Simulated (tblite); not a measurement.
# C8H12P2: the cost of one run

Programs: tblite 0.8.0 and PySCF 2.14.0, with density-fitted response routines of our own. Each step states its level of theory. These are calculated values for one molecule in the gas phase, unless marked as measured. Atoms count from 0, in the outputs and in this text.

## 1. The starting structure

22 atoms, charge 0, multiplicity 1; geometry from: force field or distance geometry start.

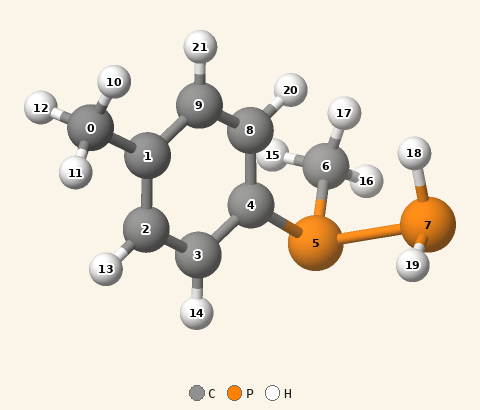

The starting geometry (carbon grey, phosphorus orange, hydrogen white), atoms numbered.

## 2. Relaxing the molecule with GFN2-xTB

What the job is given:

```
{"job": {"kind": "relax", "xc": "GFN2-xTB", "basis": "xTB"}, "charge": 0, "multiplicity": 1}
C      3.613100     0.227500     0.328500
C      2.135200     0.128100     0.016000
C      1.703800     0.009800    -1.290400
C      0.329400    -0.110000    -1.581500
C     -0.622100    -0.154800    -0.534800
P     -2.377400    -0.325000    -1.004700
C     -3.060000    -1.396300     0.307500
P     -3.229600     1.631200    -0.190300
C     -0.158600    -0.058900     0.779200
C      1.197000     0.074500     1.064200
H      3.769100     0.797500     1.248300
H      4.129700     0.749000    -0.473400
H      4.031000    -0.767000     0.457200
H      2.408700     0.028900    -2.120300
H      0.015600    -0.185700    -2.611300
H     -2.607500    -2.392200     0.271200
H     -4.136900    -1.525600     0.167400
H     -2.911900    -1.022700     1.324700
H     -2.509100     1.712700     1.021700
H     -2.393800     2.523300    -0.896900
H     -0.859100    -0.070000     1.619100
H      1.522900     0.145000     2.097900
```

Started as:

```sh
$ OMP_NUM_THREADS=1 python probes_run.py task.json out
```

The driver reads the jobs from task.json and runs them one after another.

Q: Estimate the wall time and peak memory of this first job on 1 thread of Arm Neoverse N1, shared host.

About 3.6 s, with a peak of 0.18 GiB.
